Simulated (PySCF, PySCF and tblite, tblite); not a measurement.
# C6H11NSe: a path driven as rotation about a bond, and NMR exchange

Aim: the barrier and rate of rotation about a bond in C6H11NSe (`C=CC(=[Se])N(C)CC`), and what it does to NMR lines.

Computed with tblite 0.8.0 (tight binding) and PySCF 2.14.0 (DFT, with response routines of our own); each step states its level. Atoms count from 0 throughout.

## 1. The starting structure

19 atoms, charge 0, multiplicity 1; geometry from: force field or distance geometry start.

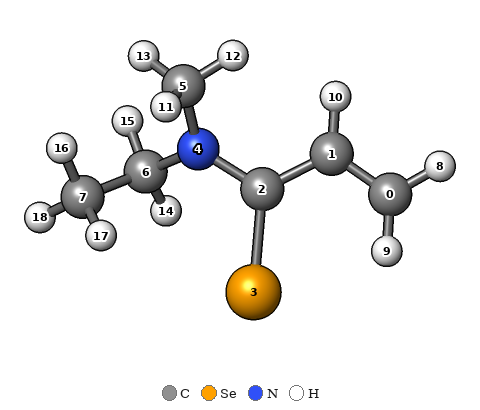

The starting geometry (carbon grey, selenium orange, nitrogen blue, hydrogen white), atoms numbered.

## 2. GFN2-xTB relaxation, start minimum

The job: settings as JSON, then the geometry in Å.

```
{"job": {"xc": "GFN2-xTB", "basis": "xTB", "kind": "relax"}, "charge": 0, "multiplicity": 1}
C      3.263200    -0.617300    -0.689100
C      2.214100     0.142900    -0.305000
C      0.880700    -0.477100    -0.251500
Se     0.596700    -2.338200    -0.768100
N     -0.270300     0.269000     0.159600
C     -0.257200     1.139100     1.326900
C     -1.508100     0.170400    -0.631100
C     -2.490600    -0.549600     0.257000
H      4.226800    -0.125300    -0.700700
H      3.136600    -1.647100    -0.966400
H      2.352200     1.176600    -0.016100
H     -0.359300     0.460300     2.178900
H      0.694000     1.686600     1.300400
H     -1.082200     1.846400     1.184200
H     -1.365900    -0.302100    -1.608000
H     -1.892100     1.222000    -0.688600
H     -2.673100     0.148000     1.130700
H     -2.015400    -1.476200     0.637500
H     -3.459900    -0.719400    -0.257200
```

Run with:

```bash
$ OMP_NUM_THREADS=1 python ens_run.py task.json out
```

This one command runs the whole study; its stages follow in the order run.

Standard output:

```text
step      E/eV     max force
  0    -666.34678    3.492
  1    -666.73108    1.810
  2    -666.94361    1.585
  3    -667.03089    0.711
  4    -667.07096    0.492
  5    -667.10764    0.427
  6    -667.13559    0.395
  7    -667.16511    0.387
  8    -667.17994    0.307
  9    -667.19079    0.252
 10    -667.20008    0.258
 11    -667.21027    0.262
 12    -667.21889    0.241
 13    -667.22496    0.178
 14    -667.22958    0.183
 15    -667.23465    0.221
 16    -667.24055    0.205
 17    -667.24677    0.203
 18    -667.25356    0.211
 19    -667.26174    0.194
 20    -667.27083    0.254
 21    -667.27912    0.225
 22    -667.28569    0.192
 23    -667.29176    0.191
 24    -667.29905    0.247
 25    -667.30618    0.240
 26    -667.31105    0.151
 27    -667.31453    0.139
 28    -667.31821    0.157
 29    -667.32306    0.203
 30    -667.32881    0.198
 31    -667.33357    0.138
 32    -667.33657    0.114
 33    -667.33897    0.130
 34    -667.34179    0.145
 35    -667.34459    0.136
 36    -667.34702    0.113
 37    -667.34935    0.123
 38    -667.35218    0.144
 39    -667.35608    0.162
 40    -667.35931    0.142
 41    -667.36237    0.135
 42    -667.36570    0.123
 43    -667.36967    0.141
 44    -667.37332    0.143
 45    -667.37601    0.134
 46    -667.37811    0.120
 47    -667.38026    0.105
 48    -667.38253    0.090
 49    -667.38443    0.111
 50    -667.38592    0.092
 51    -667.38736    0.085
 52    -667.38917    0.089
 53    -667.39063    0.076
 54    -667.39154    0.073
 55    -667.39207    0.048
 56    -667.39247    0.047
 57    -667.39286    0.050
 58    -667.39334    0.061
 59    -667.39394    0.068
 60    -667.39467    0.078
 61    -667.39561    0.086
 62    -667.39691    0.087
 63    -667.39865    0.120
 64    -667.40052    0.122
 65    -667.40188    0.088
 66    -667.40287    0.106
 67    -667.40378    0.074
 68    -667.40556    0.090
 69    -667.40715    0.174
 70    -667.40898    0.134
 71    -667.41028    0.103
 72    -667.41141    0.076
 73    -667.41266    0.086
 74    -667.41368    0.077
 75    -667.41440    0.117
 76    -667.41503    0.053
 77    -667.41571    0.055
 78    -667.41631    0.068
 79    -667.41677    0.053
 80    -667.41717    0.045
 81    -667.41750    0.035
 82    -667.41776    0.037
 83    -667.41795    0.031
 84    -667.41810    0.025
 85    -667.41828    0.029
 86    -667.41846    0.029
 87    -667.41862    0.027
 88    -667.41874    0.025
 89    -667.41888    0.029
 90    -667.41907    0.035
 91    -667.41938    0.053
 92    -667.41984    0.058
 93    -667.42046    0.058
 94    -667.42115    0.050
 95    -667.42172    0.045
 96    -667.42207    0.046
 97    -667.42231    0.044
 98    -667.42255    0.042
 99    -667.42277    0.033
100    -667.42295    0.037
101    -667.42309    0.032
102    -667.42320    0.024
103    -667.42331    0.020
104    -667.42338    0.021
105    -667.42343    0.018
106    -667.42348    0.018
107    -667.42354    0.022
108    -667.42364    0.027
109    -667.42374    0.026
110    -667.42382    0.021
111    -667.42388    0.014
112    -667.42392    0.014
113    -667.42395    0.017
114    -667.42397    0.014
115    -667.42399    0.009
116    -667.42401    0.008
117    -667.42402    0.008
118    -667.42403    0.007
119    -667.42404    0.007
120    -667.42404    0.005
121    -667.42405    0.004
122    -667.42405    0.005
123    -667.42405    0.005
124    -667.42406    0.005
125    -667.42406    0.004
126    -667.42406    0.004
127    -667.42407    0.005
128    -667.42407    0.006
129    -667.42408    0.007
130    -667.42408    0.008
131    -667.42410    0.014
132    -667.42414    0.025
133    -667.42423    0.039
134    -667.42438    0.076
135    -667.42465    0.092
136    -667.42539    0.230
137    -667.42449    0.173
138    -667.42706    0.075
139    -667.42809    0.166
140    -667.42970    0.210
141    -667.43497    0.305
142    -667.43673    0.115
143    -667.44070    0.134
144    -667.44196    0.190
145    -667.44443    0.137
146    -667.44770    0.108
147    -667.44949    0.223
148    -667.44884    0.275
149    -667.45338    0.128
150    -667.45484    0.119
151    -667.45765    0.145
152    -667.45953    0.125
153    -667.46078    0.138
154    -667.46216    0.069
155    -667.46314    0.052
156    -667.46385    0.057
157    -667.46423    0.048
158    -667.46483    0.046
159    -667.46534    0.050
160    -667.46571    0.044
161    -667.46596    0.035
162    -667.46618    0.037
163    -667.46649    0.039
164    -667.46676    0.038
165    -667.46700    0.034
166    -667.46721    0.033
167    -667.46744    0.038
168    -667.46768    0.041
169    -667.46790    0.045
170    -667.46813    0.044
171    -667.46837    0.032
172    -667.46864    0.039
173    -667.46891    0.032
174    -667.46920    0.034
175    -667.46947    0.042
176    -667.46973    0.042
177    -667.46996    0.029
178    -667.47020    0.035
179    -667.47046    0.039
180    -667.47074    0.052
181    -667.47104    0.044
182    -667.47134    0.045
183    -667.47168    0.047
184    -667.47209    0.051
185    -667.47252    0.063
186    -667.47297    0.047
187    -667.47335    0.048
188    -667.47372    0.041
189    -667.47406    0.058
190    -667.47440    0.048
191    -667.47462    0.029
192    -667.47476    0.021
193    -667.47488    0.024
194    -667.47502    0.024
195    -667.47514    0.021
196    -667.47523    0.021
197    -667.47530    0.021
198    -667.47535    0.019
199    -667.47538    0.012
200    -667.47539    0.011
201    -667.47541    0.011
202    -667.47542    0.009
203    -667.47544    0.010
204    -667.47545    0.009
205    -667.47546    0.008
206    -667.47547    0.008
207    -667.47548    0.007
208    -667.47548    0.006
209    -667.47549    0.005
210    -667.47549    0.005
211    -667.47550    0.006
212    -667.47551    0.007
213    -667.47551    0.007
214    -667.47552    0.008
215    -667.47553    0.008
216    -667.47553    0.006
217    -667.47553    0.005
218    -667.47554    0.003
```

Hardware: 1 thread of Arm Neoverse V2, shared host.

Relaxing gained 1.129 eV and moved the atoms by 0.64 Å on average (rms).

## 3. Relaxed scan, rotation

The job: settings as JSON, then the geometry in Å.

```
{"job": {"xc": "GFN2-xTB", "basis": "xTB", "coordinate": [["t", [0, 1, 2, 3], 0.25], ["t", [0, 1, 2, 4], 0.25], ["t", [10, 1, 2, 3], 0.25], ["t", [10, 1, 2, 4], 0.25]], "kind": "drive"}, "charge": 0, "multiplicity": 1}
C      3.100774    -0.837504    -0.145610
C      2.102065     0.035738    -0.193259
C      0.739418    -0.311388    -0.576896
Se     0.463692    -1.665337    -1.750266
N     -0.261559     0.420322    -0.079664
C     -0.051857     1.377230     0.984457
C     -1.632189     0.239821    -0.510511
C     -2.368596    -0.783610     0.346741
H      4.103082    -0.540139     0.108932
H      2.937905    -1.880207    -0.362659
H      2.285193     1.078981     0.031650
H      0.679464     1.006333     1.702574
H      0.292219     2.338487     0.589528
H     -0.993540     1.538157     1.505814
H     -1.623118    -0.100232    -1.548841
H     -2.131332     1.211565    -0.465786
H     -2.374802    -0.487354     1.393724
H     -1.882203    -1.751916     0.259987
H     -3.394418    -0.879697     0.003605
```

Standard output:

```text
point  coordinate     E/eV
  0     74.900     -667.46426
  1     90.000     -667.44616
  2    105.200     -667.44897
  3    120.100     -667.45518
  4    135.000     -667.44913
  5    149.800     -667.42399
  6    164.900     -667.39489
  7    180.000     -667.37677
  8    195.200     -667.37623
  9    210.100     -667.37924
 10    224.900     -667.38804
 11    239.700     -667.42342
```

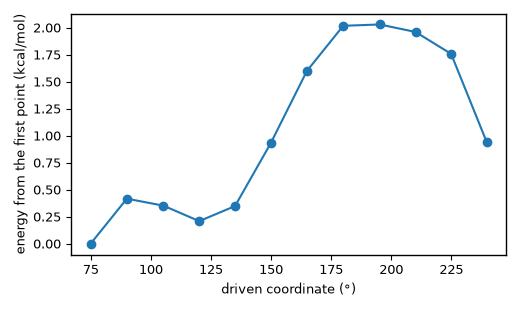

Energy along the scan.

## 4. Nudged elastic band, leg 1

Changed since step 3:

```diff
@@ -1,2 +1,2 @@
-{"job": {"xc": "GFN2-xTB", "basis": "xTB", "coordinate": [["t", [0, 1, 2, 3], 0.25], ["t", [0, 1, 2, 4], 0.25], ["t", [10, 1, 2, 3], 0.25], ["t", [10, 1, 2, 4], 0.25]], "kind": "drive"}, "charge": 0, "multiplicity": 1}
+{"job": {"xc": "GFN2-xTB", "basis": "xTB", "kind": "neb"}, "charge": 0, "multiplicity": 1}
 C      3.100774    -0.837504    -0.145610
```

Standard output:

```text
image   E - E0 / eV
  0       0.0000
  1       0.0099
  2       0.0283
  3       0.0409
  4       0.0272
  5       0.0242
  6       0.0159
```

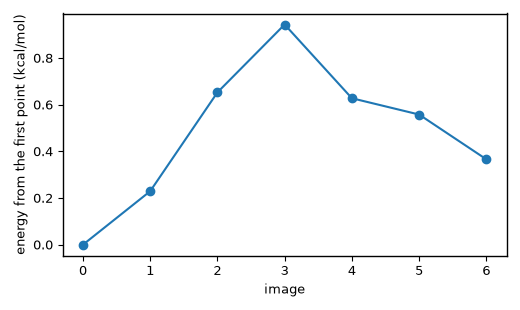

Energy along the band.

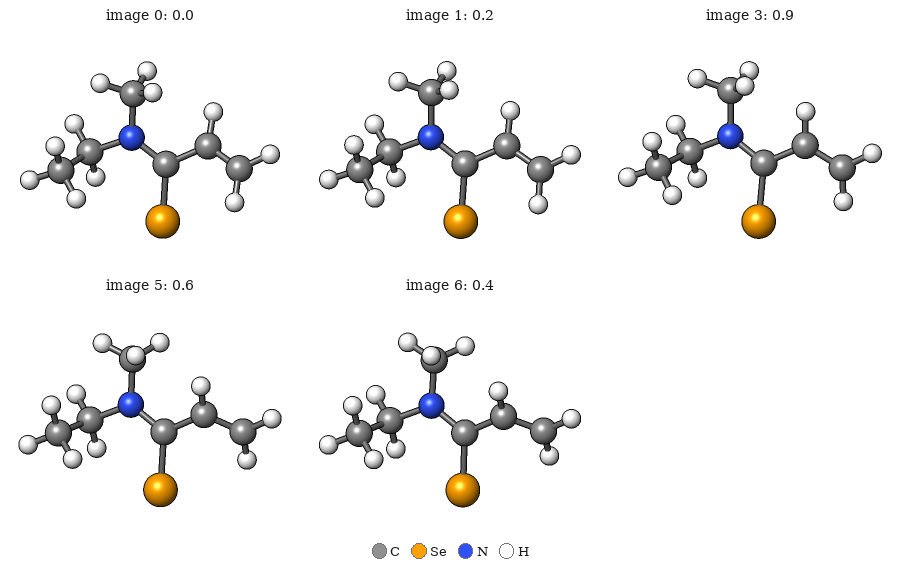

Images along the band, with energies in kcal/mol.

## 5. Saddle search, leg 1

The job: settings as JSON, then the geometry in Å.

```
{"job": {"xc": "GFN2-xTB", "basis": "xTB", "kind": "saddle"}, "charge": 0, "multiplicity": 1}
C      3.183776    -0.740096    -0.483559
C      2.099168    -0.133465    -0.009344
C      0.745607    -0.436992    -0.445758
Se     0.438459    -1.910831    -1.463452
N     -0.251991     0.379496    -0.084628
C     -0.096734     1.453630     0.873473
C     -1.593497     0.201231    -0.604328
C     -2.407494    -0.737178     0.278077
H      4.169228    -0.480854    -0.139718
H      3.109228    -1.513170    -1.229450
H      2.220606     0.650492     0.723544
H      0.488212     1.136266     1.737156
H      0.380796     2.325477     0.416443
H     -1.080807     1.748492     1.232853
H     -1.525060    -0.211855    -1.613856
H     -2.065580     1.185092    -0.666211
H     -2.437254    -0.368296     1.301077
H     -1.954134    -1.725472     0.275630
H     -3.422528    -0.821967    -0.097950
```

Standard output:

```text
step      E/eV     max force
  0    -667.43462   0.0481
  1    -667.44144   0.1212
  2    -667.43864   0.0358
  3    -667.44228   0.0507
  4    -667.44465   0.0963
  5    -667.44341   0.0318
  6    -667.44468   0.0285
  7    -667.44635   0.0565
  8    -667.44529   0.0208
  9    -667.44630   0.0225
 10    -667.44716   0.0175
 11    -667.44797   0.0145
 12    -667.44841   0.0269
 13    -667.44846   0.0061
 14    -667.44846   0.0077
 15    -667.44847   0.0014
lowest wavenumbers (cm-1): -81.2 51.1 75.3 161.7 206.8 218.3
```

Point group C1; 1 imaginary mode, 81i cm⁻¹, carried by C1, H10, H9, C0. Steps downhill from it reached both ends.

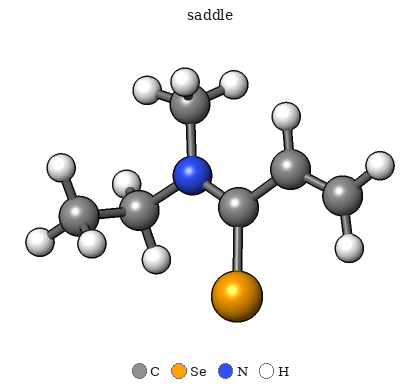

The saddle point.

## 6. Nudged elastic band, leg 2

The job: settings as JSON, then the geometry in Å.

```
{"job": {"xc": "GFN2-xTB", "basis": "xTB", "kind": "neb"}, "charge": 0, "multiplicity": 1}
C      3.176438    -0.562501    -0.451468
C      2.033557    -0.280077     0.161696
C      0.720966    -0.470043    -0.445713
Se     0.484152    -1.845919    -1.602353
N     -0.266706     0.359984    -0.095560
C     -0.041856     1.457255     0.818979
C     -1.632175     0.142780    -0.524875
C     -2.400214    -0.715962     0.474182
H      4.127701    -0.438145     0.035830
H      3.188318    -0.926346    -1.465447
H      2.045280     0.086174     1.180451
H      0.051269     1.107621     1.851739
H      0.862979     2.002772     0.548383
H     -0.886135     2.141760     0.766148
H     -1.611216    -0.359299    -1.494707
H     -2.116633     1.114273    -0.649062
H     -2.440624    -0.237552     1.450600
H     -1.913820    -1.683507     0.575299
H     -3.414348    -0.874677     0.119558
```

Standard output:

```text
image   E - E0 / eV
  0       0.0000
  1       0.0287
  2       0.0770
  3       0.0819
  4       0.0792
  5       0.0452
  6       0.0094
```

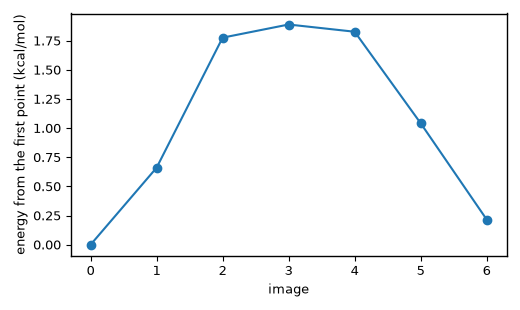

Energy along the band.

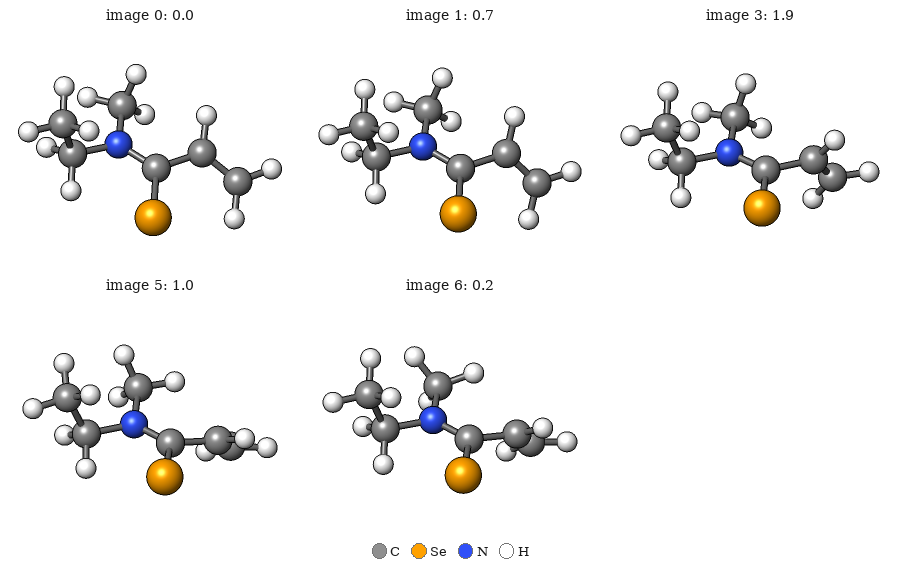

Images along the band, with energies in kcal/mol.

## 7. Saddle search, leg 2

The job: settings as JSON, then the geometry in Å.

```
{"job": {"xc": "GFN2-xTB", "basis": "xTB", "kind": "saddle"}, "charge": 0, "multiplicity": 1}
C      2.965558     0.053838    -0.416715
C      2.037292    -0.685486     0.171201
C      0.657434    -0.818681    -0.309419
Se     0.258764    -2.411496    -1.065231
N     -0.195978     0.194216    -0.196789
C      0.138761     1.369153     0.580060
C     -1.564861     0.074591    -0.655656
C     -2.460858    -0.554333     0.405233
H      3.990973     0.031684    -0.091620
H      2.742883     0.684181    -1.262613
H      2.296943    -1.349966     0.985213
H      0.149668     1.143542     1.650214
H      1.120086     1.747078     0.300241
H     -0.603145     2.142563     0.394092
H     -1.567448    -0.548430    -1.553487
H     -1.923963     1.071300    -0.922800
H     -2.461449     0.042509     1.314514
H     -2.102365    -1.553850     0.639669
H     -3.478298    -0.632410     0.033894
```

Standard output:

```text
step      E/eV     max force
  0    -667.37775   0.0340
  1    -667.38192   0.0602
  2    -667.38255   0.1001
  3    -667.38266   0.0633
  4    -667.38310   0.0059
  5    -667.38313   0.0128
  6    -667.38315   0.0000
lowest wavenumbers (cm-1): -132.0 60.2 68.3 88.9 188.2 203.4
```

Point group C1; 1 imaginary mode, 132i cm⁻¹, carried by H11, H12, H13. It was not shown to link both ends.

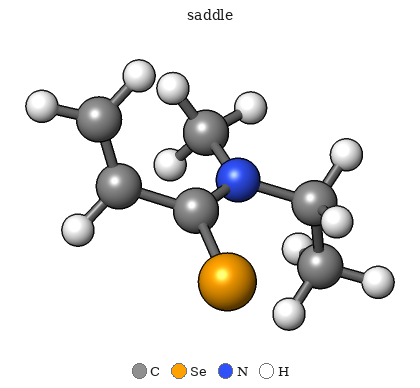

The saddle point.

## 8. Saddle search, leg 2

The job: settings as JSON, then the geometry in Å.

```
{"job": {"xc": "GFN2-xTB", "basis": "xTB", "kind": "saddle"}, "charge": 0, "multiplicity": 1}
C      2.984325     0.016272    -0.435588
C      2.034404    -0.660430     0.189334
C      0.663674    -0.802106    -0.319689
Se     0.290044    -2.379028    -1.115956
N     -0.200218     0.199280    -0.188988
C      0.135530     1.374834     0.585916
C     -1.568088     0.073579    -0.648734
C     -2.466258    -0.562314     0.405279
H      4.002280     0.024855    -0.087014
H      2.777793     0.570151    -1.336903
H      2.255324    -1.252806     1.068419
H      0.152437     1.149413     1.655350
H      1.115512     1.757495     0.304690
H     -0.609299     2.146581     0.405581
H     -1.568784    -0.550440    -1.545398
H     -1.933564     1.067178    -0.916135
H     -2.475034     0.028360     1.318047
H     -2.109088    -1.562999     0.635488
H     -3.480991    -0.637874     0.026301
```

Standard output:

```text
step      E/eV     max force
  0    -667.37623   0.0295
  1    -667.37782   0.0817
  2    -667.37763   0.0289
  3    -667.37865   0.0318
  4    -667.37932   0.0828
  5    -667.37906   0.0139
  6    -667.37935   0.0144
  7    -667.37976   0.0212
  8    -667.38032   0.0229
  9    -667.38070   0.0579
 10    -667.38047   0.0146
 11    -667.38073   0.0110
 12    -667.38121   0.0182
 13    -667.38177   0.0210
 14    -667.38233   0.0232
 15    -667.38292   0.0214
 16    -667.38379   0.0212
 17    -667.38506   0.0569
 18    -667.38421   0.0148
 19    -667.38500   0.0203
 20    -667.38573   0.0286
 21    -667.38639   0.0215
 22    -667.38756   0.0358
 23    -667.38860   0.0556
 24    -667.38980   0.0540
 25    -667.39171   0.0443
 26    -667.39417   0.0620
 27    -667.39587   0.1149
 28    -667.39505   0.0351
 29    -667.39629   0.0337
 30    -667.39760   0.0559
 31    -667.39859   0.0507
 32    -667.39901   0.0473
 33    -667.39919   0.0158
 34    -667.39832   0.1415
 35    -667.39929   0.0062
 36    -667.39932   0.0073
 37    -667.39932   0.0014
lowest wavenumbers (cm-1): -74.9 74.3 84.5 100.1 181.5 196.0
```

Point group C1; 1 imaginary mode, 75i cm⁻¹, carried by C0, H9, H10. Steps downhill from it reached both ends.

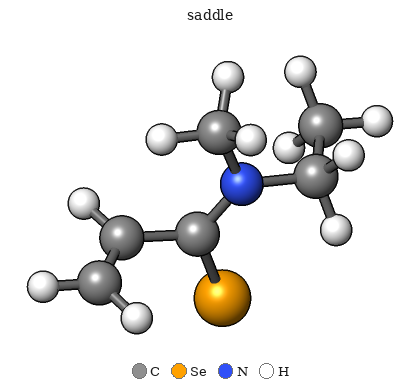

The saddle point.

## 9. Shieldings, start: B3LYP/pcSseg-1 in methanol

The job: settings as JSON, then the geometry in Å.

```
{"job": {"kind": "nmr", "xc": "B3LYP", "basis": "pcSseg-1", "solvent": "methanol", "pop": false}, "charge": 0, "multiplicity": 1}
C      3.100774    -0.837504    -0.145610
C      2.102065     0.035738    -0.193259
C      0.739418    -0.311388    -0.576896
Se     0.463692    -1.665337    -1.750266
N     -0.261559     0.420322    -0.079664
C     -0.051857     1.377230     0.984457
C     -1.632189     0.239821    -0.510511
C     -2.368596    -0.783610     0.346741
H      4.103082    -0.540139     0.108932
H      2.937905    -1.880207    -0.362659
H      2.285193     1.078981     0.031650
H      0.679464     1.006333     1.702574
H      0.292219     2.338487     0.589528
H     -0.993540     1.538157     1.505814
H     -1.623118    -0.100232    -1.548841
H     -2.131332     1.211565    -0.465786
H     -2.374802    -0.487354     1.393724
H     -1.882203    -1.751916     0.259987
H     -3.394418    -0.879697     0.003605
```

Standard output:

```text
coarse grid: 70728 points
cycle   1  E = -2691.2386607520  dE = -6.612e-02  |g| = 7.751e-01  |ddm| = 4.043e+00
cycle   2  E = -2691.2035519745  dE =  3.511e-02  |g| = 6.649e-01  |ddm| = 1.080e+00
cycle   3  E = -2691.2755516710  dE = -7.200e-02  |g| = 3.508e-01  |ddm| = 8.286e-01
cycle   4  E = -2691.3031130323  dE = -2.756e-02  |g| = 7.518e-02  |ddm| = 3.561e-01
cycle   5  E = -2691.3042654902  dE = -1.152e-03  |g| = 2.174e-02  |ddm| = 8.103e-02
cycle   6  E = -2691.3043782589  dE = -1.128e-04  |g| = 6.286e-03  |ddm| = 2.446e-02
cycle   7  E = -2691.3043865808  dE = -8.322e-06  |g| = 1.956e-03  |ddm| = 6.311e-03
final grid: 150408 points
cycle   8  E = -2691.3043268713  dE =  1.888e-06  |g| = 3.459e-03  |ddm| = 6.172e-03
cycle   9  E = -2691.3043195819  dE =  7.289e-06  |g| = 6.452e-03  |ddm| = 8.170e-03
cycle  10  E = -2691.3043298286  dE = -1.025e-05  |g| = 3.535e-04  |ddm| = 5.305e-03
cycle  11  E = -2691.3043298595  dE = -3.088e-08  |g| = 6.413e-05  |ddm| = 3.509e-04
cycle  12  E = -2691.3043298602  dE = -6.730e-10  |g| = 2.751e-05  |ddm| = 7.401e-05
converged SCF energy = -2691.3043298602

GIAO shielding tensors (ppm)
atom      isotropic    diamagn.    paramagn.     s11        s22        s33       span
  0 C       40.946     252.698    -211.752    -66.198     29.432    159.605    225.803
  1 C       38.135     255.392    -217.257    -74.461     40.711    148.155    222.615
  2 C      -38.749     254.046    -292.794   -184.459    -34.961    103.173    287.632
  3 Se    1144.273    3002.337   -1858.064    585.267   1073.566   1773.984   1188.717
  4 N       66.319     333.561    -267.241    -76.816    102.045    173.729    250.545
  5 C      140.901     247.755    -106.855    118.633    128.290    175.780     57.147
  6 C      124.669     245.797    -121.128    103.269    109.424    161.313     58.044
  7 C      169.643     247.086     -77.443    149.426    176.841    182.663     33.237
  8 H       25.731      27.675      -1.944     23.642     25.379     28.174      4.532
  9 H       24.884      32.415      -7.530     20.245     23.889     30.519     10.274
 10 H       24.730      32.148      -7.418     21.061     23.783     29.348      8.288
 11 H       28.487      31.821      -3.333     24.235     27.783     33.444      9.208
 12 H       28.144      30.246      -2.101     24.226     25.522     34.685     10.459
 13 H       28.320      31.055      -2.735     23.245     28.330     33.384     10.140
 14 H       26.822      31.305      -4.483     22.160     28.728     29.578      7.419
 15 H       28.400      30.679      -2.279     23.700     27.796     33.704     10.005
 16 H       30.516      30.724      -0.207     26.079     29.489     35.981      9.902
 17 H       29.871      31.295      -1.424     23.910     31.925     33.780      9.870
 18 H       30.871      27.931       2.941     26.785     27.325     38.505     11.720
```

It took 41 s on 1 thread of Arm Neoverse V2, shared host; peak memory 1.1 GiB.

In short: HOMO -5.49 eV, LUMO -1.87 eV; dipole 7.10 D.

[end of part 1 of 2]
